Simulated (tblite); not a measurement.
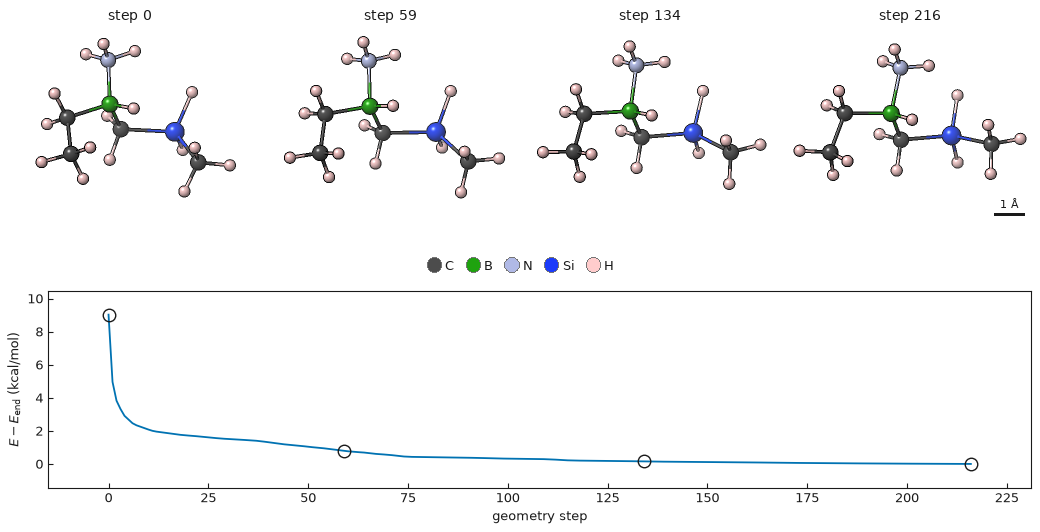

Frames of a relaxation of C₄H₁₆BNSi, marked on the history of the run. A ball-and-stick model, seen at a tilt.

Computed with tblite, GFN2-xTB geometry optimisation, gas phase. 

Q: Describe the path.

A: The largest move after the best rigid fit is that of an H atom, 1.12 Å. By element the largest moves are H 1.12 Å, C 0.81 Å, N 0.54 Å, B 0.44 Å, Si 0.25 Å. Among the contacts that change: B–N 1.549 → 1.654 Å, H–N 1.049 → 1.014 Å, C–Si 1.866 → 1.899 Å, C–H 1.117 → 1.092 Å. Bond angles that change, for instance: B–C–Si 112.1° → 117.9°, C–B–N 109.0° → 104.2°, C–B–H 108.7° → 113.3°. Among other motions, groups turn about B–C by about 30°. The energy falls by 9.03 kcal/mol in 216 geometry steps. From step 0 to 59: an H atom moves most (0.62 Å), energy −8.24 kcal/mol. From step 59 to 134: an H atom moves most (0.51 Å), energy −0.63 kcal/mol. From step 134 to 216: an H atom moves most (0.54 Å), energy −0.16 kcal/mol.

Run time: the GFN2-xTB geometry optimisation behind this (23 atoms in its input) needed 1.8 s of wall time on one thread of Arm Neoverse V1, with a peak memory of 0.18 GiB. The host was shared with other jobs.
